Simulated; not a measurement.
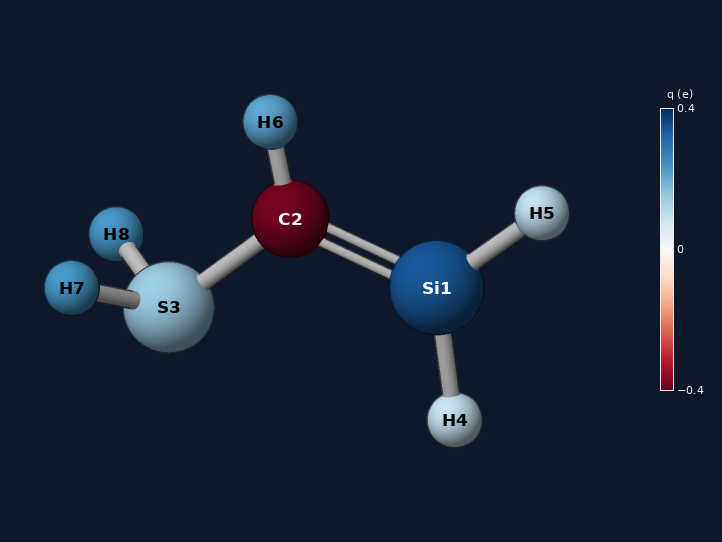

Atoms are coloured by their Mulliken charges. State: charge +1, singlet. The computed structure is the end point of a PBE0-D4/def2-TZVP optimisation. No frequency run is at hand to confirm it as a minimum. Properties computed with RKS PBE0-D4/def2-TZVP.

Give the Mulliken charges atom by atom.

```json
{"atom": "Si1", "value (e)": "0.34"}
{"atom": "C2", "value (e)": "−0.39"}
{"atom": "S3", "value (e)": "0.15"}
{"atom": "H4", "value (e)": "0.10"}
{"atom": "H5", "value (e)": "0.10"}
{"atom": "H6", "value (e)": "0.22"}
{"atom": "H7", "value (e)": "0.24"}
{"atom": "H8", "value (e)": "0.24"}
```

Mulliken values depend strongly on the basis set and can even reverse the polarity of a bond.

The PBE0-D4/def2-TZVP relaxation behind this (8 atoms in its input) needed 28 s of wall time on 2 threads of Arm Neoverse V1. The host was shared, and the program was a development build.
